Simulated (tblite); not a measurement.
# Geometry relaxation of C₃H₁₁BN₂Si (part 2 of 3)

The same run, continued: C₃H₁₁BN₂Si; GFN2-xTB geometry optimisation, gas phase (tblite 0.8.0). It belongs to a series of runs on one base structure; here: constitutional isomer.

Geometry of the input (Å):
```
C  -2.7365  -0.1477  0.0007
Si -1.0092  -0.1080  0.6914
C  -0.7334  1.6051  1.2376
N  -0.5608  2.7112  1.5527
C  0.1092  -0.6492  -0.6495
B  1.6423  -0.7177  -0.2912
N  2.2409  0.5340  0.3045
H  -3.1850  -1.1351  0.0818
H  -3.3536  0.6693  0.4349
H  -2.6189  0.0748  -1.0845
H  -1.0069  -1.0188  1.8686
H  -0.2022  -1.6987  -0.9292
H  -0.0298  -0.0459  -1.5571
H  2.2276  -0.9144  -1.3168
H  1.8873  -1.6279  0.4126
H  3.1039  0.2407  0.8626
H  2.5740  1.2060  -0.4231
H  1.6425  1.0289  0.9981
```

Trajectory as extended XYZ, continued:
```
18
Properties=species:S:1:pos:R:3:forces:R:3 step=56 energy=-565.30437
C    -2.8922   -0.1045   -0.0052    0.0010  -0.0070  -0.0090
Si   -1.0910   -0.2585    0.5884   -0.0120   0.0450   0.0390
C    -0.6050    1.4666    1.1781   -0.0200  -0.0390   0.0090
N    -0.1995    2.4917    1.5016    0.0170   0.0360   0.0130
C     0.1961   -0.6785   -0.7279   -0.0320   0.0160   0.0040
B     1.7367   -0.8484   -0.2012    0.0390   0.0400   0.0210
N     2.2484    0.6372    0.2913    0.0070  -0.0130  -0.0090
H    -3.3755   -1.0772   -0.0090   -0.0080  -0.0040  -0.0020
H    -3.4710    0.5498    0.6411    0.0070  -0.0240   0.0090
H    -2.9569    0.2929   -1.0143    0.0270   0.0170  -0.0030
H    -1.0179   -1.0502    1.8282   -0.0340  -0.0020  -0.0200
H    -0.1082   -1.6122   -1.2051    0.0260  -0.0170   0.0100
H     0.1579    0.0728   -1.5236   -0.0190   0.0120  -0.0220
H     2.4802   -1.1552   -1.0787    0.0220  -0.0380  -0.0230
H     1.8260   -1.5472    0.7583    0.0040  -0.0330   0.0040
H     3.1833    0.5486    0.6738   -0.0080   0.0130   0.0140
H     2.2662    1.2736   -0.4992   -0.0330  -0.0100   0.0070
H     1.6135    1.0049    0.9974    0.0170   0.0080  -0.0410
18
Properties=species:S:1:pos:R:3:forces:R:3 step=60 energy=-565.30685
C    -2.8914   -0.0980   -0.0090   -0.0110  -0.0020  -0.0120
Si   -1.0933   -0.2588    0.5900   -0.0070  -0.0300  -0.0170
C    -0.6169    1.4599    1.1959    0.0270   0.0660   0.0330
N    -0.2259    2.4882    1.5287    0.0090  -0.0320  -0.0090
C     0.1999   -0.6820   -0.7218    0.0250   0.0160   0.0160
B     1.7447   -0.8486   -0.1872   -0.0580  -0.0620  -0.0370
N     2.2546    0.6401    0.2727    0.0200   0.0060  -0.0120
H    -3.3734   -1.0705   -0.0497    0.0160  -0.0150  -0.0140
H    -3.4769    0.5279    0.6587    0.0050   0.0010  -0.0020
H    -2.9493    0.3358   -1.0033    0.0030   0.0200  -0.0010
H    -1.0405   -1.0627    1.8194   -0.0130  -0.0240   0.0270
H    -0.0999   -1.6191   -1.1977    0.0230   0.0300   0.0260
H     0.1620    0.0702   -1.5186   -0.0070  -0.0300  -0.0040
H     2.4889   -1.1821   -1.0605   -0.0340   0.0050   0.0430
H     1.8244   -1.5341    0.7860    0.0130   0.0090  -0.0400
H     3.1989    0.5585    0.6310    0.0180   0.0310   0.0310
H     2.2475    1.2624   -0.5283   -0.0160   0.0110  -0.0170
H     1.6378    1.0192    0.9879   -0.0140   0.0000  -0.0130
18
Properties=species:S:1:pos:R:3:forces:R:3 step=64 energy=-565.30854
C    -2.8927   -0.0949   -0.0119    0.0120   0.0060  -0.0050
Si   -1.0959   -0.2616    0.5895    0.0070   0.0090   0.0310
C    -0.6190    1.4566    1.2074    0.0030  -0.0270  -0.0040
N    -0.2283    2.4841    1.5420    0.0220  -0.0030   0.0020
C     0.2043   -0.6805   -0.7169   -0.0170  -0.0080   0.0030
B     1.7434   -0.8537   -0.1808    0.0220   0.0310   0.0220
N     2.2594    0.6432    0.2604   -0.0080   0.0040   0.0050
H    -3.3706   -1.0685   -0.0758    0.0180   0.0050  -0.0250
H    -3.4797    0.5133    0.6709   -0.0040  -0.0030  -0.0100
H    -2.9478    0.3649   -0.9946   -0.0130   0.0080  -0.0030
H    -1.0597   -1.0752    1.8145    0.0040  -0.0080   0.0100
H    -0.0889   -1.6187   -1.1916   -0.0210  -0.0170   0.0070
H     0.1659    0.0666   -1.5175    0.0020  -0.0020  -0.0050
H     2.4916   -1.2004   -1.0413   -0.0190  -0.0040  -0.0280
H     1.8227   -1.5256    0.7988   -0.0050  -0.0130   0.0120
H     3.2089    0.5757    0.6105   -0.0140   0.0300  -0.0100
H     2.2297    1.2559   -0.5480    0.0250  -0.0020   0.0010
H     1.6479    1.0250    0.9786   -0.0150  -0.0040  -0.0050
18
Properties=species:S:1:pos:R:3:forces:R:3 step=68 energy=-565.31022
C    -2.8875   -0.0881   -0.0191   -0.0070   0.0060  -0.0030
Si   -1.0971   -0.2649    0.5999   -0.0020   0.0070  -0.0010
C    -0.6218    1.4508    1.2254    0.0170  -0.0080   0.0100
N    -0.2348    2.4791    1.5623    0.0180  -0.0310  -0.0070
C     0.2045   -0.6823   -0.7064   -0.0010  -0.0220   0.0080
B     1.7455   -0.8537   -0.1710    0.0000  -0.0100  -0.0180
N     2.2642    0.6485    0.2462   -0.0030  -0.0060  -0.0060
H    -3.3568   -1.0624   -0.1190    0.0050  -0.0090  -0.0070
H    -3.4854    0.4951    0.6754   -0.0160  -0.0090   0.0150
H    -2.9453    0.4011   -0.9870    0.0370   0.0160  -0.0170
H    -1.0773   -1.0912    1.8194    0.0100   0.0250  -0.0260
H    -0.0874   -1.6246   -1.1741   -0.0200  -0.0220   0.0100
H     0.1658    0.0561   -1.5158   -0.0080   0.0020   0.0310
H     2.4831   -1.2183   -1.0340   -0.0010   0.0190  -0.0090
H     1.8231   -1.5211    0.8129    0.0060   0.0290   0.0100
H     3.2187    0.6020    0.5854   -0.0070  -0.0140   0.0250
H     2.2257    1.2482   -0.5714   -0.0190   0.0090  -0.0020
H     1.6542    1.0318    0.9648   -0.0080   0.0170  -0.0150
18
Properties=species:S:1:pos:R:3:forces:R:3 step=73 energy=-565.31288
C    -2.8810   -0.0777   -0.0304   -0.0260  -0.0150  -0.0160
Si   -1.1009   -0.2645    0.6129   -0.0100  -0.0130  -0.0070
C    -0.6093    1.4374    1.2518    0.0010   0.0280  -0.0130
N    -0.2123    2.4650    1.5783    0.0320   0.0010   0.0210
C     0.1991   -0.6947   -0.6877   -0.0050   0.0070  -0.0010
B     1.7464   -0.8553   -0.1694   -0.0060   0.0090   0.0230
N     2.2640    0.6553    0.2311   -0.0170   0.0290  -0.0180
H    -3.3288   -1.0593   -0.1714   -0.0040   0.0630  -0.0150
H    -3.5010    0.4696    0.6770    0.0220  -0.0290  -0.0640
H    -2.9227    0.4428   -0.9857    0.0060  -0.0190   0.0850
H    -1.0954   -1.0992    1.8212    0.0020  -0.0170   0.0430
H    -0.1015   -1.6427   -1.1401    0.0200   0.0180  -0.0170
H     0.1544    0.0407   -1.4989   -0.0180  -0.0250  -0.0230
H     2.4698   -1.2221   -1.0431    0.0190   0.0040   0.0260
H     1.8312   -1.5088    0.8229    0.0420   0.0100  -0.0110
H     3.2161    0.6323    0.5843   -0.0680  -0.0450  -0.0300
H     2.2211    1.2434   -0.5956    0.0150  -0.0150   0.0210
H     1.6420    1.0441    0.9368   -0.0050   0.0090  -0.0020
18
Properties=species:S:1:pos:R:3:forces:R:3 step=77 energy=-565.31773
C    -2.8718   -0.0596   -0.0512   -0.0810  -0.0090  -0.0510
Si   -1.1138   -0.2824    0.6321    0.0390   0.0360   0.1460
C    -0.6052    1.4109    1.2979    0.0200   0.0290   0.0090
N    -0.1883    2.4241    1.6474   -0.0190  -0.1120  -0.0340
C     0.1962   -0.7170   -0.6525    0.0080  -0.0160  -0.0330
B     1.7451   -0.8561   -0.1376    0.0710   0.0430  -0.0300
N     2.2582    0.6786    0.1757   -0.0210  -0.0430   0.0080
H    -3.2978   -1.0235   -0.3270    0.0340   0.0980   0.0060
H    -3.5307    0.3918    0.6869    0.0160  -0.0170  -0.0330
H    -2.8855    0.5739   -0.9368   -0.0080  -0.0470   0.0600
H    -1.1345   -1.1402    1.8286   -0.0110   0.0380  -0.0160
H    -0.0990   -1.6685   -1.0957    0.0100  -0.0810  -0.0190
H     0.1450    0.0004   -1.4771   -0.0010   0.0440  -0.0480
H     2.4637   -1.2643   -1.0015   -0.0210   0.0200   0.0770
H     1.8498   -1.4515    0.8894    0.0120   0.0040  -0.0370
H     3.2179    0.6782    0.5040   -0.0060  -0.0450  -0.0120
H     2.1888    1.2280   -0.6747   -0.0070   0.0070   0.0200
H     1.6530    1.0835    0.8861   -0.0340   0.0500  -0.0150
18
Properties=species:S:1:pos:R:3:forces:R:3 step=81 energy=-565.32187
C    -2.8641   -0.0520   -0.0610    0.0260   0.0220   0.0200
Si   -1.1166   -0.2863    0.6541    0.0020  -0.0310  -0.0260
C    -0.5839    1.3955    1.3210   -0.0210  -0.0230  -0.0010
N    -0.1384    2.3975    1.6651    0.0030  -0.0130   0.0020
C     0.1882   -0.7325   -0.6371   -0.0060  -0.0020  -0.0200
B     1.7450   -0.8481   -0.1310   -0.0210   0.0040  -0.0070
N     2.2410    0.6901    0.1566    0.0010   0.0060   0.0150
H    -3.2694   -1.0021   -0.3967    0.0150  -0.0020  -0.0100
H    -3.5507    0.3541    0.6749   -0.0100   0.0150   0.0330
H    -2.8596    0.6231   -0.9119   -0.0080   0.0100  -0.0210
H    -1.1544   -1.1539    1.8378   -0.0130   0.0160   0.0450
H    -0.1094   -1.6907   -1.0686    0.0420  -0.0270   0.0130
H     0.1243   -0.0217   -1.4689    0.0090   0.0030  -0.0130
H     2.4624   -1.2634   -0.9873    0.0120   0.0010  -0.0070
H     1.8701   -1.4287    0.9022   -0.0290   0.0000  -0.0140
H     3.1973    0.6905    0.4935    0.0050  -0.0130  -0.0050
H     2.1806    1.2262   -0.7031   -0.0010   0.0020   0.0200
H     1.6288    1.1087    0.8544   -0.0060   0.0330  -0.0230
18
Properties=species:S:1:pos:R:3:forces:R:3 step=85 energy=-565.32417
C    -2.8585   -0.0414   -0.0645   -0.0090  -0.0240  -0.0010
Si   -1.1186   -0.2995    0.6599   -0.0130  -0.0030   0.0130
C    -0.5830    1.3791    1.3329    0.0080  -0.0220   0.0010
N    -0.1221    2.3730    1.6809   -0.0100  -0.0090  -0.0010
C     0.1846   -0.7428   -0.6340    0.0280  -0.0080   0.0070
B     1.7404   -0.8426   -0.1247    0.0140  -0.0010  -0.0260
N     2.2331    0.6987    0.1443   -0.0020   0.0160  -0.0090
H    -3.2511   -0.9819   -0.4422   -0.0040   0.0100   0.0150
H    -3.5584    0.3325    0.6780    0.0260   0.0030  -0.0140
H    -2.8477    0.6600   -0.8946   -0.0060   0.0220   0.0190
H    -1.1672   -1.1590    1.8533   -0.0110   0.0300  -0.0240
H    -0.0968   -1.7107   -1.0541    0.0070  -0.0010  -0.0110
H     0.1183   -0.0366   -1.4702   -0.0180  -0.0330  -0.0010
H     2.4641   -1.2671   -0.9739   -0.0140   0.0170   0.0100
H     1.8660   -1.4092    0.9149   -0.0240  -0.0150   0.0110
H     3.1915    0.6911    0.4744   -0.0030   0.0230   0.0190
H     2.1720    1.2260   -0.7198    0.0210   0.0020  -0.0340
H     1.6246    1.1366    0.8336    0.0100  -0.0070   0.0250
18
Properties=species:S:1:pos:R:3:forces:R:3 step=90 energy=-565.32566
C    -2.8520   -0.0322   -0.0730   -0.0180   0.0210  -0.0150
Si   -1.1231   -0.3110    0.6678    0.0040   0.0070  -0.0210
C    -0.5757    1.3563    1.3548    0.0030  -0.0170  -0.0160
N    -0.1021    2.3434    1.7044    0.0000   0.0230   0.0150
C     0.1849   -0.7567   -0.6216   -0.0170  -0.0110  -0.0080
B     1.7414   -0.8369   -0.1163   -0.0060  -0.0070   0.0300
N     2.2283    0.7126    0.1222    0.0060  -0.0050   0.0150
H    -3.2297   -0.9563   -0.5033   -0.0090   0.0300   0.0120
H    -3.5654    0.3001    0.6763    0.0150  -0.0120  -0.0070
H    -2.8354    0.7149   -0.8635   -0.0020  -0.0240   0.0230
H    -1.1964   -1.1636    1.8614   -0.0040  -0.0200   0.0040
H    -0.0861   -1.7322   -1.0309   -0.0030  -0.0140   0.0020
H     0.1042   -0.0637   -1.4666   -0.0040  -0.0050  -0.0140
H     2.4637   -1.2735   -0.9576    0.0130   0.0020  -0.0140
H     1.8616   -1.3906    0.9325    0.0140   0.0250  -0.0070
H     3.1861    0.7186    0.4545    0.0020   0.0060   0.0050
H     2.1675    1.2196   -0.7549    0.0000  -0.0030   0.0230
H     1.6195    1.1576    0.8079    0.0070   0.0030  -0.0260
18
Properties=species:S:1:pos:R:3:forces:R:3 step=94 energy=-565.32632
C    -2.8509   -0.0265   -0.0753   -0.0050   0.0000   0.0080
Si   -1.1239   -0.3177    0.6654   -0.0080  -0.0050   0.0030
C    -0.5701    1.3457    1.3583    0.0010  -0.0070  -0.0040
N    -0.0971    2.3302    1.7166   -0.0060   0.0020   0.0010
C     0.1837   -0.7667   -0.6225    0.0110   0.0040   0.0100
B     1.7399   -0.8349   -0.1091    0.0090   0.0100  -0.0140
N     2.2273    0.7173    0.1148   -0.0040   0.0090  -0.0020
H    -3.2290   -0.9397   -0.5266    0.0020   0.0140   0.0000
H    -3.5652    0.2857    0.6804   -0.0070   0.0100   0.0150
H    -2.8332    0.7389   -0.8462   -0.0060   0.0000  -0.0090
H    -1.2081   -1.1712    1.8594    0.0040  -0.0090  -0.0160
H    -0.0807   -1.7464   -1.0271    0.0010   0.0100   0.0090
H     0.0994   -0.0764   -1.4703    0.0090  -0.0260  -0.0050
H     2.4677   -1.2758   -0.9448    0.0010  -0.0070   0.0030
H     1.8602   -1.3728    0.9469    0.0070   0.0000  -0.0030
H     3.1865    0.7283    0.4427    0.0030  -0.0060   0.0070
H     2.1624    1.2169   -0.7658    0.0040   0.0010  -0.0060
H     1.6225    1.1715    0.7972   -0.0150  -0.0010   0.0040
18
Properties=species:S:1:pos:R:3:forces:R:3 step=98 energy=-565.32681
C    -2.8512   -0.0194   -0.0755    0.0080   0.0060   0.0000
Si   -1.1263   -0.3229    0.6652    0.0110   0.0040  -0.0070
C    -0.5655    1.3363    1.3626   -0.0110   0.0030   0.0120
N    -0.0952    2.3197    1.7277   -0.0040  -0.0060  -0.0080
C     0.1848   -0.7735   -0.6186    0.0000  -0.0040  -0.0090
B     1.7419   -0.8303   -0.1064    0.0030  -0.0100   0.0060
N     2.2268    0.7239    0.1083   -0.0060  -0.0090  -0.0070
H    -3.2267   -0.9220   -0.5482   -0.0090  -0.0180   0.0090
H    -3.5670    0.2765    0.6854   -0.0080   0.0150  -0.0040
H    -2.8312    0.7587   -0.8333   -0.0100   0.0240   0.0040
H    -1.2186   -1.1812    1.8544    0.0070  -0.0110  -0.0070
H    -0.0759   -1.7573   -1.0150    0.0090  -0.0180   0.0200
H     0.0954   -0.0964   -1.4757    0.0110   0.0130  -0.0050
H     2.4702   -1.2792   -0.9370    0.0040   0.0050  -0.0040
H     1.8626   -1.3594    0.9536    0.0090  -0.0080   0.0090
H     3.1859    0.7380    0.4379   -0.0200  -0.0020   0.0060
H     2.1633    1.2143   -0.7773    0.0030   0.0180  -0.0070
H     1.6179    1.1805    0.7860    0.0040  -0.0020  -0.0080
18
Properties=species:S:1:pos:R:3:forces:R:3 step=102 energy=-565.32775
C    -2.8564   -0.0082   -0.0720    0.0080   0.0110  -0.0020
Si   -1.1274   -0.3268    0.6553   -0.0030   0.0030   0.0130
C    -0.5661    1.3258    1.3642   -0.0150   0.0160   0.0150
N    -0.1018    2.3105    1.7330    0.0080   0.0040  -0.0010
C     0.1902   -0.7808   -0.6203    0.0050  -0.0140   0.0050
B     1.7477   -0.8278   -0.1048   -0.0130  -0.0130   0.0190
N     2.2257    0.7284    0.1019   -0.0140   0.0080   0.0050
H    -3.2367   -0.9053   -0.5514   -0.0160  -0.0120   0.0080
H    -3.5681    0.2836    0.6955    0.0170  -0.0050  -0.0080
H    -2.8408    0.7784   -0.8213    0.0040   0.0150  -0.0010
H    -1.2206   -1.1983    1.8353    0.0030  -0.0020  -0.0060
H    -0.0648   -1.7742   -0.9955    0.0100  -0.0090  -0.0230
H     0.1023   -0.1177   -1.4886   -0.0010  -0.0110   0.0070
H     2.4769   -1.2817   -0.9315    0.0100   0.0100  -0.0080
H     1.8714   -1.3485    0.9601   -0.0050  -0.0040  -0.0080
H     3.1798    0.7457    0.4437    0.0100  -0.0010  -0.0070
H     2.1693    1.2197   -0.7840    0.0060   0.0010  -0.0010
H     1.6107    1.1838    0.7747   -0.0140   0.0040  -0.0070
18
Properties=species:S:1:pos:R:3:forces:R:3 step=107 energy=-565.32821
C    -2.8529    0.0000   -0.0750    0.0070   0.0020   0.0010
Si   -1.1283   -0.3308    0.6575    0.0000   0.0030   0.0010
C    -0.5660    1.3193    1.3748    0.0070   0.0170   0.0060
N    -0.0956    2.3014    1.7437   -0.0130  -0.0210  -0.0080
C     0.1901   -0.7929   -0.6152    0.0000  -0.0050   0.0010
B     1.7483   -0.8253   -0.1037    0.0100  -0.0020  -0.0010
N     2.2202    0.7347    0.0954   -0.0030  -0.0010   0.0040
H    -3.2330   -0.8891   -0.5694   -0.0010  -0.0010  -0.0080
H    -3.5676    0.2767    0.6942    0.0000   0.0100   0.0170
H    -2.8351    0.8017   -0.8081    0.0060   0.0000  -0.0100
H    -1.2314   -1.2058    1.8335    0.0050  -0.0040   0.0030
H    -0.0570   -1.7922   -0.9805   -0.0030  -0.0040  -0.0060
H     0.0966   -0.1412   -1.4911   -0.0030   0.0040   0.0010
H     2.4793   -1.2751   -0.9321    0.0010   0.0030   0.0040
H     1.8780   -1.3417    0.9618   -0.0010  -0.0070   0.0040
H     3.1717    0.7518    0.4452   -0.0080   0.0070   0.0050
H     2.1762    1.2192   -0.7947   -0.0080   0.0010  -0.0060
H     1.5978    1.1957    0.7578    0.0040  -0.0010  -0.0060
18
Properties=species:S:1:pos:R:3:forces:R:3 step=111 energy=-565.32833
C    -2.8550    0.0003   -0.0726    0.0070  -0.0030  -0.0020
Si   -1.1276   -0.3301    0.6537    0.0030  -0.0090   0.0010
C    -0.5685    1.3209    1.3713    0.0050  -0.0020  -0.0050
N    -0.0987    2.3037    1.7385   -0.0050  -0.0010   0.0020
C     0.1919   -0.7927   -0.6181   -0.0010   0.0030  -0.0030
B     1.7496   -0.8267   -0.1033   -0.0050  -0.0010   0.0000
N     2.2203    0.7332    0.0980   -0.0070   0.0040   0.0020
H    -3.2397   -0.8915   -0.5591   -0.0040   0.0020   0.0030
H    -3.5640    0.2850    0.6997    0.0050   0.0040  -0.0020
H    -2.8394    0.7957   -0.8128    0.0070   0.0030  -0.0010
H    -1.2252   -1.2080    1.8282    0.0000   0.0010   0.0040
H    -0.0558   -1.7906   -0.9873   -0.0020   0.0040   0.0010
H     0.1012   -0.1378   -1.4920   -0.0020   0.0010  -0.0020
H     2.4820   -1.2751   -0.9306    0.0050  -0.0020  -0.0010
H     1.8762   -1.3450    0.9618    0.0030  -0.0020   0.0010
H     3.1717    0.7520    0.4476    0.0000   0.0040   0.0040
H     2.1741    1.2206   -0.7906   -0.0030  -0.0060  -0.0070
H     1.5980    1.1923    0.7615   -0.0050   0.0020   0.0040
```

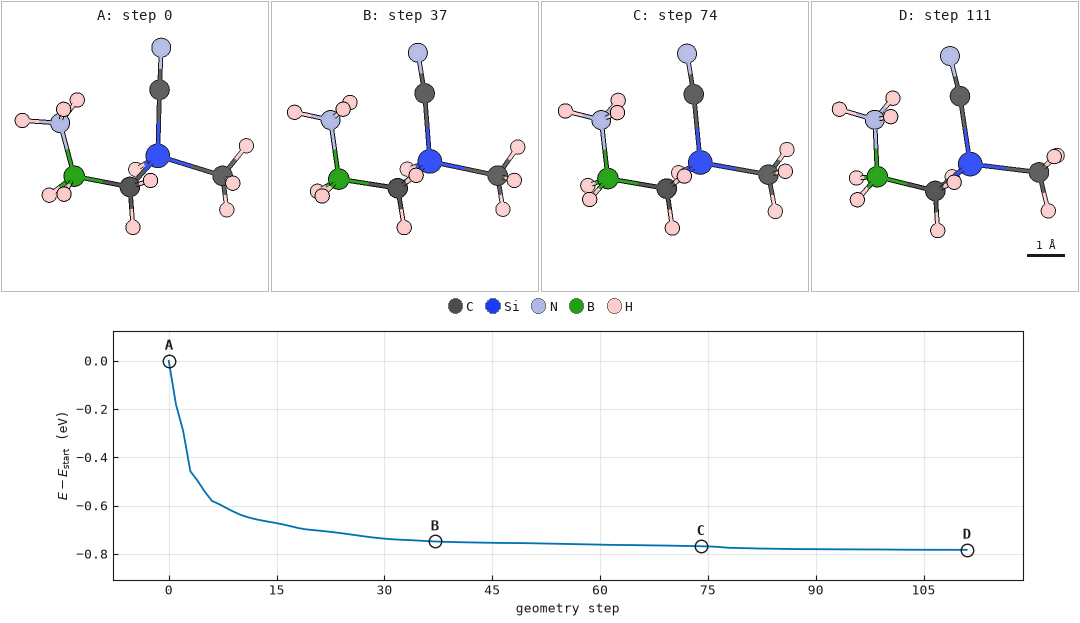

Figure 1. Frames of the relaxation (ball-and-stick view, seen at a tilt) above the curves, on which the letters mark them (steps are counted from 0).

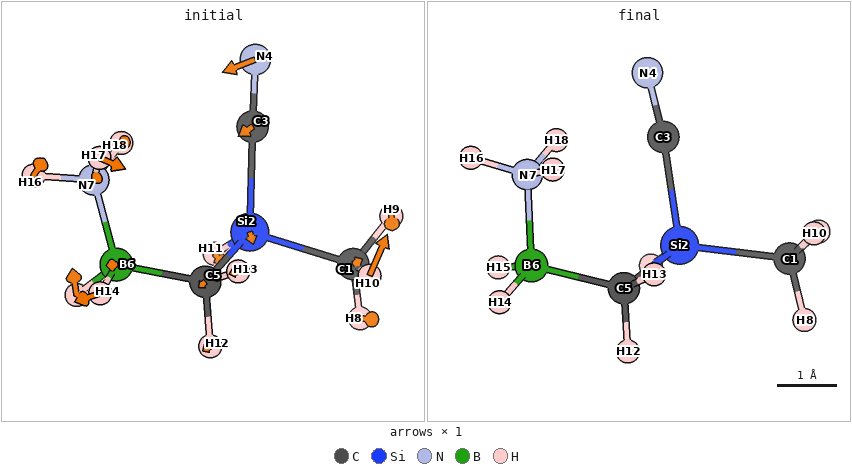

Figure 2. Before (left) and after (right) the relaxation, at one scale (ball-and-stick view, seen at a tilt). The orange arrows give the displacements, at true length. After 111 geometry steps the energy has fallen by 0.783 eV. The largest force component goes from 2.8 to 0.009 eV/Å. The largest move after the best rigid fit is that of H10, 0.80 Å. By element the largest moves are H 0.80 Å, N 0.63 Å, C 0.34 Å, B 0.26 Å, Si 0.25 Å. Distances before and after: B6–N7 1.510 → 1.642 Å, Si2–C3 1.819 → 1.885 Å, C5–B6 1.576 → 1.641 Å, Si2–C5 1.828 → 1.890 Å. Among the angles that change: C5–B6–N7 116.1° → 106.9°, C3–Si2–C5 114.0° → 105.3°, C1–Si2–C5 106.8° → 114.8°. (Atoms are counted from 1 in the order of the input.)

Timing: the GFN2-xTB geometry optimisation behind this (18 atoms in its input) needed 1.4 s (wall time) on one thread of Arm Neoverse N1, with a peak memory of 0.18 GiB. The host was shared, so the time is rough.
